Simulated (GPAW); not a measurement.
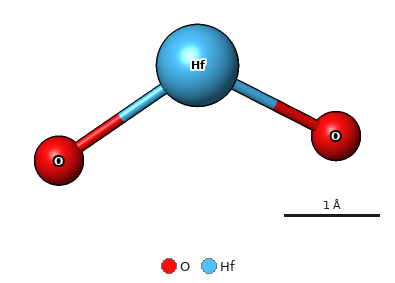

The input geometry (ball-and-stick view, seen at a tilt). Sticks mark near contacts.

## Property calculation, with input and output: HfO2

HfO2, computed with PBE/dzp, RKS, scalar-relativistic datasets (GPAW 26.7.0).

The geometry comes from this level: GFN2-xTB.

**Input (molecule.py)**
```python
import numpy as np
from ase.io import read
from ase.units import Debye
from gpaw import GPAW

atoms = read("molecule.xyz")
atoms.center(vacuum=4.5)

dft = GPAW(mode="lcao",
           basis="dzp",
           h=0.18,
           xc="PBE",
           occupations={"name": "fermi-dirac", "width": 0.01},
           maxiter=150,
           txt="-")
atoms.calc = dft

energy = atoms.get_potential_energy()
print(f"Energy                  {energy:.5f} eV")
forces = atoms.get_forces()
print("Forces (eV/Ang)")
for symbol, f in zip(atoms.symbols, forces):
    print(f'{symbol:2} {f[0]:9.4f} {f[1]:9.4f} {f[2]:9.4f}')
dipole = atoms.get_dipole_moment() / Debye
print(f"Dipole: {np.linalg.norm(dipole):.3f} D")
homo, lumo = dft.get_homo_lumo()
print(f"HOMO: {homo:.3f} eV")
print(f"LUMO = {lumo:.3f} eV")
print(f"Gap                     {lumo - homo:.3f} eV")
```

**File molecule.xyz**
```
3

O      0.694500     1.285540     0.417580
Hf     0.334160    -0.459960     0.337050
O     -1.028660    -0.825580    -0.754630
```

Launched with:
```bash
python3 -u molecule.py | tee molecule.out
```

**Log**
```
__  _  _
 | _ |_)|_||  |
 |__||  | ||/\| - 26.7.0

units:  Angstrom and eV
cores:  1
OpenMP: False

Versions:
  Python: 3.12.14
  ASE:    3.29.0
  Numpy:  2.5.5
  Scipy:  1.18.1
  Libxc:  7.0.0

Input parameters:
  mode=LCAO(),
  basis={'default': 'dzp'},
  h=0.18,
  maxiter=150,
  occupations=Occupations(name='fermi-dirac', width=0.01),
  xc=XC(name='PBE')
        .-------------------------.
       /|                         |
      / |                         |
     /  |                         |
    /   |                         |
   /    |                         |
  /     |                         |
 *      |                         |
 |      |           O             |
 |      |         Hf              |
 |      |                         |
 |      |      O                  |
 |      .-------------------------.
 |     /                         /
 |    /                         /
 |   /                         /
 |  /                         /
 | /                         /
 |/                         /
 *-------------------------*

Atoms  # Å, Bohr magnetons
|   | symbol |        x |        y |        z |    initial magnetic moments |
|---|--------|----------|----------|----------|-----------------------------|
| 0 |      O | 6.223160 | 6.611120 | 5.672210 | ( 0.0000,  0.0000,  0.0000) |
| 1 |     Hf | 5.862820 | 4.865620 | 5.591680 | ( 0.0000,  0.0000,  0.0000) |
| 2 |      O | 4.500000 | 4.500000 | 4.500000 | ( 0.0000,  0.0000,  0.0000) |

Unit cell  # Å
| periodic |         x |         y |         z |   lengths |    angles |
|----------|-----------|-----------|-----------|-----------|-----------|
|       no | 10.723160 |  0.000000 |  0.000000 | 10.723160 | 90.000000 |
|       no |  0.000000 | 11.111120 |  0.000000 | 11.111120 | 90.000000 |
|       no |  0.000000 |  0.000000 | 10.172210 | 10.172210 | 90.000000 |

Number of symmetries: 1
Symmetry operations  # r_c * U_cc + t_c -> r_c
|   | kind |            matrix            |
|---|------|------------------------------|
| 0 |  E   |  1, 0, 0,  0, 1, 0,  0, 0, 1 |

BZ-sampling:
  Number of BZ points: 1
  Number of IBZ points: 1

  Monkhorst-Pack size: [1, 1, 1]
  Monkhorst-Pack shift: [0, 0, 0]

K-points  # in reciprocal-cell coordinates
|   |                                coordinates |     weight |
|---|--------------------------------------------|------------|
| 0 | (  0.00000000,   0.00000000,   0.00000000) | 1.00000000 |

basis functions: 55
Spin-components: 1 (collinear spins)
Bands:           19
Projectors:      16
Spin-degeneracy: 2
Datatype:        <class 'float'>

  Storage: CPU
  Wave functions: 8_360 bytes (8_360 per core)

Parallelization:
  kpt:    1
  domain: 1
  band:   1

Density:
  Valence electrons: 24.0
  Components: 1
  Grid points: [60 60 56]
  Charge: 0.0  # |e|

Potential:
  Grid points: [60 60 56]

species:
  O:
    name:    Oxygen
    Z:       8.0
    valence: 6
    core:    2
    charge:  0.0  # [|e|]
    file:    O.PBE.gz
    compensation charges:
      type: gauss
      rc: 0.21  # [Å]
      lmax: 2
    cutoffs:
      filter: 1.17  # [Å]
      core: 0.83  # [Å]
    projectors
    | kind |    occ | energy [eV] | rcut [Å] |
    |------|--------|-------------|----------|
    |   2s |  2.000 |     -23.961 |    0.688 |
    |   2p |  4.000 |      -9.029 |    0.598 |
    |    s |        |       3.251 |    0.688 |
    |    p |        |      18.182 |    0.598 |
    |    d |        |       0.000 |    0.619 |

    LCAO basis set for O:
      Name: dzp
      File: O.dzp.basis.gz
      Number of radial functions: 5
      Number of spherical harmonics: 13
        l=0, rc=4.3438 Bohr: 2s-sz confined orbital
        l=1, rc=5.3906 Bohr: 2p-sz confined orbital
        l=0, rc=2.2969 Bohr: 2s-dz split-valence wave
        l=1, rc=2.8906 Bohr: 2p-dz split-valence wave
        l=2, rc=5.3906 Bohr: d-type Gaussian polarization
      Number of RI-basis functions 0

  Hf:
    name:    Hafnium
    Z:       72.0
    valence: 12
    core:    60
    charge:  0.0  # [|e|]
    file:    Hf.PBE.gz
    compensation charges:
      type: gauss
      rc: 0.41  # [Å]
      lmax: 2
    cutoffs:
      filter: 2.36  # [Å]
      core: 4.02  # [Å]
    projectors
    | kind |    occ | energy [eV] | rcut [Å] |
    |------|--------|-------------|----------|
    |   5s |  2.000 |     -66.831 |    1.397 |
    |   6s |  2.000 |      -5.097 |    1.397 |
    |   5p |  6.000 |     -35.599 |    1.307 |
    |   6p |  0.000 |      -1.401 |    1.307 |
    |   5d |  2.000 |      -2.699 |    1.334 |
    |    d |        |      24.513 |    1.334 |

    LCAO basis set for Hf:
      Name: dzp
      File: Hf.dzp.basis.gz
      Number of radial functions: 11
      Number of spherical harmonics: 29
        l=0, rc=3.5625 Bohr: 5s-sz confined orbital
        l=0, rc=9.5469 Bohr: 6s-sz confined orbital
        l=1, rc=4.3125 Bohr: 5p-sz confined orbital
        l=1, rc=13.4375 Bohr: 6p-sz confined orbital
        l=2, rc=8.5000 Bohr: 5d-sz confined orbital
        l=0, rc=2.2656 Bohr: 5s-dz split-valence wave
        l=0, rc=5.7812 Bohr: 6s-dz split-valence wave
        l=1, rc=2.6406 Bohr: 5p-dz split-valence wave
        l=1, rc=8.3281 Bohr: 6p-dz split-valence wave
        l=2, rc=4.9844 Bohr: 5d-dz split-valence wave
        l=1, rc=9.5469 Bohr: p-type Gaussian polarization
      Number of RI-basis functions 0

Reference energy: -413967.819878  # eV

eigensolver:
  <gpaw.new.lcao.eigensolver.LCAOEigensolver object at 0x7f586149f560>
density mixing:
  MSR1-Mixer
  Pratt-step length: 0.05
  Maximum mixing coefficient: 0.75
  Old densities: 10
  SVD Regularization: 0.005
  Good broyden scale: 1.0
  Trust region scale: 1.0
  Backstep threshold: 4.0
  History deletion threshold: 6.0
  Fourier metric: weight=20.0, sigma=0.015

occupation numbers:
  Fermi-Dirac:
    width: 0.0100  # eV

FastPoissonSolver using
    Stencil: 6*3+1=19 point O(h^6) finite-difference Laplacian
    FFT axes: []
    FST axes: [np.int64(2), np.int64(0), np.int64(1)]

xc functional:
  name: PBE with 2 nearest neighbor stencil
interpolation: tri-quintic # 5. degree polynomial

        .-------------------------.
       /|                         |
      / |                         |
     /  |                         |
    /   |                         |
   /    |                         |
  /     |                         |
 *      |                         |
 |      |           O             |
 |      |         Hf              |
 |      |                         |
 |      |      O                  |
 |      .-------------------------.
 |     /                         /
 |    /                         /
 |   /                         /
 |  /                         /
 | /                         /
 |/                         /
 *-------------------------*

Atoms  # Å, Bohr magnetons
|   | symbol |        x |        y |        z |    initial magnetic moments |
|---|--------|----------|----------|----------|-----------------------------|
| 0 |      O | 6.223160 | 6.611120 | 5.672210 | ( 0.0000,  0.0000,  0.0000) |
| 1 |     Hf | 5.862820 | 4.865620 | 5.591680 | ( 0.0000,  0.0000,  0.0000) |
| 2 |      O | 4.500000 | 4.500000 | 4.500000 | ( 0.0000,  0.0000,  0.0000) |

Unit cell  # Å
| periodic |         x |         y |         z |   lengths |    angles |
|----------|-----------|-----------|-----------|-----------|-----------|
|       no | 10.723160 |  0.000000 |  0.000000 | 10.723160 | 90.000000 |
|       no |  0.000000 | 11.111120 |  0.000000 | 11.111120 | 90.000000 |
|       no |  0.000000 |  0.000000 | 10.172210 | 10.172210 | 90.000000 |

Number of symmetries: 1
Symmetry operations  # r_c * U_cc + t_c -> r_c
|   | kind |            matrix            |
|---|------|------------------------------|
| 0 |  E   |  1, 0, 0,  0, 1, 0,  0, 0, 1 |

BZ-sampling:
  Number of BZ points: 1
  Number of IBZ points: 1

  Monkhorst-Pack size: [1, 1, 1]
  Monkhorst-Pack shift: [0, 0, 0]

K-points  # in reciprocal-cell coordinates
|   |                                coordinates |     weight |
|---|--------------------------------------------|------------|
| 0 | (  0.00000000,   0.00000000,   0.00000000) | 1.00000000 |

basis functions: 55
Spin-components: 1 (collinear spins)
Bands:           19
Projectors:      16
Spin-degeneracy: 2
Datatype:        <class 'float'>

  Storage: CPU
  Wave functions: 8_360 bytes (8_360 per core)

Parallelization:
  kpt:    1
  domain: 1
  band:   1

Density:
  Valence electrons: 24.0
  Components: 1
  Grid points: [60 60 56]
  Charge: 0.0  # |e|

Potential:
  Grid points: [60 60 56]

species:
  O:
    name:    Oxygen
    Z:       8.0
    valence: 6
    core:    2
    charge:  0.0  # [|e|]
    file:    O.PBE.gz
    compensation charges:
      type: gauss
      rc: 0.21  # [Å]
      lmax: 2
    cutoffs:
      filter: 1.17  # [Å]
      core: 0.83  # [Å]
    projectors
    | kind |    occ | energy [eV] | rcut [Å] |
    |------|--------|-------------|----------|
    |   2s |  2.000 |     -23.961 |    0.688 |
    |   2p |  4.000 |      -9.029 |    0.598 |
    |    s |        |       3.251 |    0.688 |
    |    p |        |      18.182 |    0.598 |
    |    d |        |       0.000 |    0.619 |

    LCAO basis set for O:
      Name: dzp
      File: O.dzp.basis.gz
      Number of radial functions: 5
      Number of spherical harmonics: 13
        l=0, rc=4.3438 Bohr: 2s-sz confined orbital
        l=1, rc=5.3906 Bohr: 2p-sz confined orbital
        l=0, rc=2.2969 Bohr: 2s-dz split-valence wave
        l=1, rc=2.8906 Bohr: 2p-dz split-valence wave
        l=2, rc=5.3906 Bohr: d-type Gaussian polarization
      Number of RI-basis functions 0

  Hf:
    name:    Hafnium
    Z:       72.0
    valence: 12
    core:    60
    charge:  0.0  # [|e|]
    file:    Hf.PBE.gz
    compensation charges:
      type: gauss
      rc: 0.41  # [Å]
      lmax: 2
    cutoffs:
      filter: 2.36  # [Å]
      core: 4.02  # [Å]
    projectors
    | kind |    occ | energy [eV] | rcut [Å] |
    |------|--------|-------------|----------|
    |   5s |  2.000 |     -66.831 |    1.397 |
    |   6s |  2.000 |      -5.097 |    1.397 |
    |   5p |  6.000 |     -35.599 |    1.307 |
    |   6p |  0.000 |      -1.401 |    1.307 |
    |   5d |  2.000 |      -2.699 |    1.334 |
    |    d |        |      24.513 |    1.334 |

    LCAO basis set for Hf:
      Name: dzp
      File: Hf.dzp.basis.gz
      Number of radial functions: 11
      Number of spherical harmonics: 29
        l=0, rc=3.5625 Bohr: 5s-sz confined orbital
        l=0, rc=9.5469 Bohr: 6s-sz confined orbital
        l=1, rc=4.3125 Bohr: 5p-sz confined orbital
        l=1, rc=13.4375 Bohr: 6p-sz confined orbital
        l=2, rc=8.5000 Bohr: 5d-sz confined orbital
        l=0, rc=2.2656 Bohr: 5s-dz split-valence wave
        l=0, rc=5.7812 Bohr: 6s-dz split-valence wave
        l=1, rc=2.6406 Bohr: 5p-dz split-valence wave
        l=1, rc=8.3281 Bohr: 6p-dz split-valence wave
        l=2, rc=4.9844 Bohr: 5d-dz split-valence wave
        l=1, rc=9.5469 Bohr: p-type Gaussian polarization
      Number of RI-basis functions 0

Reference energy: -413967.819878  # eV

eigensolver:
  <gpaw.new.lcao.eigensolver.LCAOEigensolver object at 0x7f585f2b5820>
density mixing:
  MSR1-Mixer
  Pratt-step length: 0.05
  Maximum mixing coefficient: 0.75
  Old densities: 10
  SVD Regularization: 0.005
  Good broyden scale: 1.0
  Trust region scale: 1.0
  Backstep threshold: 4.0
  History deletion threshold: 6.0
  Fourier metric: weight=20.0, sigma=0.015

occupation numbers:
  Fermi-Dirac:
    width: 0.0100  # eV

FastPoissonSolver using
    Stencil: 6*3+1=19 point O(h^6) finite-difference Laplacian
    FFT axes: []
    FST axes: [np.int64(2), np.int64(0), np.int64(1)]

xc functional:
  name: PBE with 2 nearest neighbor stencil
interpolation: tri-quintic # 5. degree polynomial

Initialization done in: 10.920 s

convergence criteria:
- Maximum [total energy] change in last 3 cyles: 0.0005 eV / valence electron
- Maximum integral of absolute [dens]ity change: 0.0001 electrons / valence electron
- Maximum integral of absolute [eigenst]ate change: 4e-08 eV^2 / valence electron
maximum number of iterations: 150

SCF iterations
|iter     |     time |      energy | eigst |  dens |
|---------|----------|-------------|-------|-------|
|iter:   1| 00:00:11 |  -24.011332 |      c|       |
|iter:   2| 00:00:13 |  -22.187928 |      c| -0.73 |
|iter:   3| 00:00:14 |  -18.594568 |      c| -0.79 |
|iter:   4| 00:00:16 |  -18.251603 |      c| -1.11 |
|iter:   5| 00:00:17 |  -18.181887 |      c| -1.37 |
|iter:   6| 00:00:19 |  -18.125204 |      c| -1.66 |
|iter:   7| 00:00:20 |  -18.122048 |      c| -2.25 |
|iter:   8| 00:00:21 |  -18.121874c|      c| -2.90 |
|iter:   9| 00:00:23 |  -18.121818c|      c| -3.09 |
|iter:  10| 00:00:24 |  -18.121818c|      c| -3.93 |
|iter:  11| 00:00:26 |  -18.121818c|      c| -4.54c|

Converged in 11 steps
SCF loop duration: 14.811 s (1.346 s/step)
Energy contributions relative to reference atoms: (reference = -413967.819878)

Energy contributions:
  Kinetic:          24.944478
  Coulomb:         -23.751016
  Zero:              0.794333
  External:          0.000000
  Xc:              -20.109613
  Entropy:          -0.000000
  Spinorbit:         0.000000
  ----------------------------
  Free energy:     -18.121818
  Extrapolated:    -18.121818

dipole moment: (0.719867, -0.988124, 0.727567)  # |e|*Ang

Fermi level: -4.448
Eigenvalues  # (at kpt = [0.000, 0.000, 0.000])
| band index |      eig [eV] | occ [0-2] |
|------------|---------------|-----------|
|          0 |       -66.170 |     2.000 |
|        ... |               |           |
|          4 |       -20.478 |     2.000 |
|          5 |       -19.973 |     2.000 |
|          6 |        -7.146 |     2.000 |
|          7 |        -6.916 |     2.000 |
|          8 |        -6.899 |     2.000 |
|          9 |        -6.426 |     2.000 |
|         10 |        -6.281 |     2.000 |
|         11 |        -5.080 |     2.000 |
|         12 |        -4.025 |     0.000 |
|         13 |        -2.246 |     0.000 |
|         14 |        -2.036 |     0.000 |
|         15 |         0.048 |     0.000 |
|         16 |         0.214 |     0.000 |
|         17 |         0.514 |     0.000 |
|         18 |         1.610 |     0.000 |

Gap: 1.055 eV
Transition (v -> c):
  (s=0, k=0, n=11, [0.00, 0.00, 0.00]) -> (s=0, k=0, n=12, [0.00, 0.00, 0.00])
No difference between direct/indirect transitions
vacuum-level: 0.000  # V
Energy                  -18.12182 eV

Forces  # eV/Ang
|        x |        y |        z |
|----------|----------|----------|
| -0.11715 |  1.69135 | -0.33520 |  # O    0
|  1.41242 | -1.90806 |  1.43413 |  # Hf   1
| -1.28456 |  0.21749 | -1.09663 |  # O    2

Force computation time: 0.374  # s
Forces (eV/Ang)
O    -0.1172    1.6914   -0.3352
Hf    1.4124   -1.9081    1.4341
O    -1.2846    0.2175   -1.0966
Dipole: 6.833 D
HOMO: -5.080 eV
LUMO = -4.025 eV
Gap                     1.055 eV
```

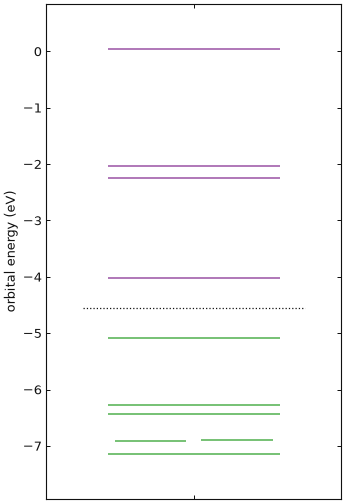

Orbital energies near the frontier; the dotted line parts filled from empty levels, and levels within 0.02 eV of each other stand side by side. Highest filled −5.08 eV, lowest empty −4.02 eV, 1.06 eV apart.

**Results in brief**

```csv
quantity,value
outcome,converged
energy relative to the program's reference atoms,−18.1218 eV
basis functions,55
largest force,2.774 eV/Å
HOMO,−5.08 eV
LUMO,−4.02 eV
dipole moment,6.83 D
hardware,"1 thread of Intel Xeon @ 2.50GHz (Skylake/Cascade Lake), 189 GiB of memory available, shared host"
wall time,28 s
peak memory,0.54 GiB
```
